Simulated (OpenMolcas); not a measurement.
**[NH3]+ (SMILES [NH3+]): a chain of runs**

We compute the energy (UHF/pcseg-0), then the energy (CASSCF(3,3)/pcseg-0), then the energy (CASPT2(3,3)/pcseg-0), then the energy (SC-NEVPT2(3,3)/pcseg-0), then the energy (MRCI(3,3)/pcseg-0) of [NH3]+. 

Program for the calculation: OpenMolcas 26.06.

### Step 1. The system as given

[NH3]+: 4 atoms, total charge +1, spin state doublet. SMILES: `[NH3+]`. The N1–H2 distance was set to 1.798 Å, away from the relaxed value. At this shape a bond of the SMILES string is far longer than usual.

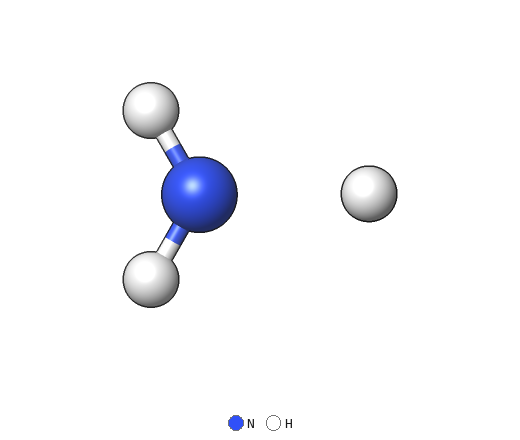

The structure, seen from a chosen angle (nitrogen blue, hydrogen white).

### Step 2. The energy at UHF/pcseg-0 (run 1)

step1.input

```
&GATEWAY
 BasLib=$CurrDir
 Coord
 4
 angstrom
 N       -0.382759       0.177618      -0.645017
 H        0.510700      -0.238750       0.859300
 H       -1.378359      -0.061082      -0.734497
 H        0.101721       0.657518      -1.413847
 Basis=pcseg-0
 Group=NoSym

&SEWARD

&SCF
 UHF
 Charge=1
 Spin=2
 Scramble=0.25
 PrOrbitals=1 1
```

The basis set pcseg-0 is read from a file made from the Basis Set Exchange's data (not shown).

Launch:

```
export MOLCAS_MEM=1860
pymolcas step1.input > step1.log
```

The program printed:

```text
--- Start Module: gateway ---
[...]
--- Stop Module: gateway /rc=_RC_ALL_IS_WELL_ ---
--- Start Module: seward ---
[...]
      Basis functions           15
--- Stop Module: seward /rc=_RC_ALL_IS_WELL_ ---
--- Start Module: scf ---
[...]
       Convergence after  21 Iterations
[...]
::    Total SCF energy                                -55.5865204967
[...]
      Total spin, S                                     0.6675898325
[...]
      Total electronic charge=    9.000000
      Total            charge=    1.000000
[...]
      Dipole Moment (debye):
      Origin of the operator (angstrom)=   -0.3601    0.1672   -0.6068
                   X=  5.1756E-01               Y= -2.3684E-01               Z=  8.7466E-01           Total=  1.0435E+00
      Center of Charge (angstrom)
[...]
--- Stop Module: scf /rc=_RC_ALL_IS_WELL_ ---
[...]
```

Wall time 1.9 s (1 thread of Arm Neoverse V1, shared host); peak memory 0.37 GiB.

### Step 3. The energy at CASSCF(3,3)/pcseg-0 (run 2)

step2.inp

```
>>> EXPORT MOLCAS_PRINT=2

&GATEWAY
  BasLib=$CurrDir
  Coord
  4
  angstrom
  N       -0.382759       0.177618      -0.645017
  H        0.510700      -0.238750       0.859300
  H       -1.378359      -0.061082      -0.734497
  H        0.101721       0.657518      -1.413847
  Basis=pcseg-0
  Group=NoSym

&SEWARD

&RASSCF
  FileOrb=$CurrDir/step1.UnaOrb
  Spin=2
  Nactel=3 0 0
  Inactive=3
  Ras2=3
  OrbListing=Nothing
```

The basis set pcseg-0 is read from a file made from the Basis Set Exchange's data (not shown).

Launch:

```
export MOLCAS_MEM=1860
pymolcas step2.inp > step2.log
```

The program printed:

```text
--- Start Module: gateway ---
[...]
--- Stop Module: gateway /rc=_RC_ALL_IS_WELL_ ---
--- Start Module: seward ---
[...]
      Basis functions           15
--- Stop Module: seward /rc=_RC_ALL_IS_WELL_ ---
--- Start Module: rasscf ---
[...]
      Number of active orbitals                  3
[...]
      Spin quantum number                      0.5
[...]
      Active orbitals                            3
[...]
      Number of CSFs                             8
[...]
      Number of root(s) required                 1
[...]
      Convergence after 12 iterations
[...]
      printout of CI-coefficients larger than  0.05 for root  1
      energy=     -55.613242
      conf/sym  111     Coeff  Weight
             1  2u0  -0.96206 0.92556
             4  udu  -0.12865 0.01655
             6  uud  -0.07428 0.00552
             8  0u2  -0.22886 0.05238
      Natural orbitals and occupation numbers for root  1
      sym 1:   1.873181   1.000000   0.126819
      ************************************************************************************************************************
      *                                                    Final results                                                     *
[...]
::    RASSCF root number  1 Total energy:    -55.61324210
[...]
      Total electronic charge=    9.000000
      Total            charge=    1.000000
[...]
      Dipole Moment (debye):
      Origin of the operator (angstrom)=   -0.3601    0.1672   -0.6068
                   X=  5.0394E-01               Y= -2.3038E-01               Z=  8.5184E-01           Total=  1.0162E+00
      Center of Charge (angstrom)
[...]
--- Stop Module: rasscf /rc=_RC_ALL_IS_WELL_ ---
[...]
```

Wall time 1.9 s (1 thread of Arm Neoverse V1, shared host); peak memory 0.37 GiB.

### Step 4. A single-point energy at CASPT2(3,3)/pcseg-0 (run 3)

step3.input

```
* H3N CASPT2

&GATEWAY
 BasLib=$CurrDir
 Coord
 4
 angstrom
 N       -0.382759       0.177618      -0.645017
 H        0.510700      -0.238750       0.859300
 H       -1.378359      -0.061082      -0.734497
 H        0.101721       0.657518      -1.413847
 Basis=pcseg-0
 Group=NoSym

&SEWARD

&RASSCF
 FileOrb=$CurrDir/step2.RasOrb
 Spin=2
 Nactel=3 0 0
 Inactive=3
 Ras2=3
 OrbListing=Nothing

&CASPT2
 Imaginary=0.1
 Frozen=1
```

The basis set pcseg-0 is read from a file made from the Basis Set Exchange's data (not shown).

Launch:

```
export MOLCAS_MEM=1860
pymolcas step3.input > step3.log
```

The program printed:

```text
--- Start Module: gateway ---
[...]
--- Stop Module: gateway /rc=_RC_ALL_IS_WELL_ ---
[...]
      Basis functions           15
[...]
--- Start Module: rasscf ---
[...]
      Number of active orbitals                  3
[...]
      Spin quantum number                      0.5
[...]
      Active orbitals                            3
[...]
      Number of CSFs                             8
[...]
      Number of root(s) required                 1
[...]
      Convergence after  4 iterations
[...]
      printout of CI-coefficients larger than  0.05 for root  1
      energy=     -55.613242
      conf/sym  111     Coeff  Weight
             1  2u0  -0.96206 0.92556
             4  udu  -0.12864 0.01655
             6  uud  -0.07427 0.00552
             8  0u2  -0.22885 0.05237
      Natural orbitals and occupation numbers for root  1
      sym 1:   1.873190   1.000000   0.126810
      ************************************************************************************************************************
      *                                                    Final results                                                     *
[...]
::    RASSCF root number  1 Total energy:    -55.61324210
[...]
      Total electronic charge=    9.000000
      Total            charge=    1.000000
[...]
      Dipole Moment (debye):
      Origin of the operator (angstrom)=   -0.3601    0.1672   -0.6068
                   X=  5.0400E-01               Y= -2.3041E-01               Z=  8.5195E-01           Total=  1.0163E+00
      Center of Charge (angstrom)
[...]
--- Stop Module: rasscf /rc=_RC_ALL_IS_WELL_ ---
--- Start Module: caspt2 ---
[...]
 ###    WARNING: User changed nr of frozen orbitals.                         ###
 ###############################################################################
[...]
      E2 (Variational):          -0.0765318110
      Total energy:             -55.6897739070
[...]
      Reference weight:           0.97577
[...]
::    CASPT2 Root  1     Total energy:    -55.68977391
[...]
--- Stop Module: caspt2 /rc=_RC_ALL_IS_WELL_ ---
[...]
```

Wall time 1.8 s (1 thread of Arm Neoverse V1, shared host); peak memory 0.37 GiB.

### Step 5. The energy at SC-NEVPT2(3,3)/pcseg-0 (run 4)

step4.input

```
&GATEWAY
  BasLib = $CurrDir
  Coord
  4
  angstrom
  N       -0.382759       0.177618      -0.645017
  H        0.510700      -0.238750       0.859300
  H       -1.378359      -0.061082      -0.734497
  H        0.101721       0.657518      -1.413847
  Basis = pcseg-0
  Group = NoSym

&SEWARD

&RASSCF
  FileOrb = $CurrDir/step2.RasOrb
  Spin = 2
  Nactel = 3 0 0
  Inactive = 3
  Ras2 = 3
  OrbListing = Nothing

&CASPT2
  SC-NEVPT2
  Frozen = 1
```

The basis set pcseg-0 is read from a file made from the Basis Set Exchange's data (not shown).

Launch:

```
export MOLCAS_MEM=1860
pymolcas step4.input > step4.log
```

The program printed:

```text
--- Start Module: gateway ---
[...]
--- Stop Module: gateway /rc=_RC_ALL_IS_WELL_ ---
[...]
      Basis functions           15
[...]
--- Start Module: rasscf ---
[...]
      Number of active orbitals                  3
[...]
      Spin quantum number                      0.5
[...]
      Active orbitals                            3
[...]
      Number of CSFs                             8
[...]
      Number of root(s) required                 1
[...]
      Convergence after  4 iterations
[...]
      printout of CI-coefficients larger than  0.05 for root  1
      energy=     -55.613242
      conf/sym  111     Coeff  Weight
             1  2u0  -0.96206 0.92556
             4  udu  -0.12864 0.01655
             6  uud  -0.07427 0.00552
             8  0u2  -0.22885 0.05237
      Natural orbitals and occupation numbers for root  1
      sym 1:   1.873190   1.000000   0.126810
      ************************************************************************************************************************
      *                                                    Final results                                                     *
[...]
::    RASSCF root number  1 Total energy:    -55.61324210
[...]
      Total electronic charge=    9.000000
      Total            charge=    1.000000
[...]
      Dipole Moment (debye):
      Origin of the operator (angstrom)=   -0.3601    0.1672   -0.6068
                   X=  5.0400E-01               Y= -2.3041E-01               Z=  8.5195E-01           Total=  1.0163E+00
      Center of Charge (angstrom)
[...]
--- Stop Module: rasscf /rc=_RC_ALL_IS_WELL_ ---
--- Start Module: caspt2 ---
[...]
 ###    WARNING: User changed nr of frozen orbitals.                         ###
 ###############################################################################
[...]
      E2 (Variational):          -0.0768904360
[...]
      E2 (Variational):          -0.0765578081
      Total energy:             -55.6897999041
[...]
      Reference weight:           0.97520
[...]
::    SC-NEVPT2 Root  1     Total energy:    -55.68979990
[...]
--- Stop Module: caspt2 /rc=_RC_ALL_IS_WELL_ ---
[...]
```

It took 1.8 s on 1 thread of Arm Neoverse V1, shared host; peak memory 0.37 GiB.

### Step 6. A single-point energy at MRCI(3,3)/pcseg-0 (run 5)

step5.inp

```
&GATEWAY
 BasLib=$CurrDir
 Coord
 4
 angstrom
 N       -0.382759       0.177618      -0.645017
 H        0.510700      -0.238750       0.859300
 H       -1.378359      -0.061082      -0.734497
 H        0.101721       0.657518      -1.413847
 Basis=pcseg-0
 Group=NoSym

&SEWARD

&RASSCF
 FileOrb=$CurrDir/step2.RasOrb
 Spin=2
 Nactel=3 0 0
 Inactive=3
 Ras2=3
 OrbListing=Nothing

&MOTRA
 LumOrb
 Frozen=1

&GUGA
 Electrons=7
 Spin=2
 Inactive=2
 Active=3
 CIAll=1

&MRCI
 SDCI
```

The basis set pcseg-0 is read from a file made from the Basis Set Exchange's data (not shown).

Launch:

```
export MOLCAS_MEM=1860
pymolcas step5.inp > step5.log
```

The program printed:

```text
--- Start Module: gateway ---
[...]
--- Stop Module: gateway /rc=_RC_ALL_IS_WELL_ ---
[...]
      Basis functions           15
[...]
      Number of active orbitals                  3
[...]
      Spin quantum number                      0.5
[...]
      Active orbitals                            3
[...]
      Number of CSFs                             8
[...]
      Number of root(s) required                 1
[...]
      Convergence after  4 iterations
[...]
      printout of CI-coefficients larger than  0.05 for root  1
      energy=     -55.613242
      conf/sym  111     Coeff  Weight
             1  2u0  -0.96206 0.92556
             4  udu  -0.12864 0.01655
             6  uud  -0.07427 0.00552
             8  0u2  -0.22885 0.05237
      Natural orbitals and occupation numbers for root  1
      sym 1:   1.873190   1.000000   0.126810
      ************************************************************************************************************************
      *                                                    Final results                                                     *
[...]
::    RASSCF root number  1 Total energy:    -55.61324210
[...]
      Dipole Moment (debye):
      Origin of the operator (angstrom)=   -0.3601    0.1672   -0.6068
                   X=  5.0400E-01               Y= -2.3041E-01               Z=  8.5195E-01           Total=  1.0163E+00
      Center of Charge (angstrom)
[...]
      *** WARNING: Default frozen orbitals is overwritten by user input.
      *** Default values:   1
[...]
--- Start Module: guga ---
[...]
--- Stop Module: guga /rc=_RC_ALL_IS_WELL_ ---
--- Start Module: mrci ---
[...]
       (But an ACPF correction will be computed)
       USE THE DEFAULT ACPF G-VALUE GFAC=  0.28571428571428570
[...]
                      CI ENERGY:   -55.70088446
[...]
                ACPF CORRECTION:    -0.00225328
[...]
      Total electronic charge=    9.000000
      Total            charge=    1.000000
[...]
     ACPF CORRECTION:     -0.00225328
[...]
  CI State   1     Total energy:    -55.70088446     QDav:     -0.00318737     QACPF:     -0.00225328
[...]
--- Stop Module: mrci /rc=_RC_ALL_IS_WELL_ ---
[...]
```

Wall time 1.9 s (1 thread of Arm Neoverse V1, shared host); peak memory 0.37 GiB.

### Step 7. Outcome

| quantity | value |
| --- | --- |
| run 1, UHF/pcseg-0: total energy | -55.58652 Eh |
| run 1, UHF/pcseg-0: HOMO energy (highest over α and β) | -21.41 eV |
| run 1, UHF/pcseg-0: LUMO energy (lowest over α and β) | -6.75 eV |
| run 1, UHF/pcseg-0: ⟨S²⟩ | 1.113 |
| run 2, CASSCF(3,3)/pcseg-0: total energy | -55.61324 Eh |
| run 3, CASPT2(3,3)/pcseg-0: total energy | -55.68977 Eh |
| run 4, SC-NEVPT2(3,3)/pcseg-0: total energy | -55.68980 Eh |
| run 5, MRCI(3,3)/pcseg-0: total energy | -55.70088 Eh |

**Reading.** ⟨S²⟩ (run 1, UHF/pcseg-0) is 1.11 where a pure doublet has 0.75: the reference is spin-contaminated. Mulliken charges (run 1, UHF/pcseg-0) run from -0.33 on N1 to +0.47 on H3. Mulliken charges (run 2, CASSCF(3,3)/pcseg-0) run from -0.33 on N1 to +0.47 on H3.
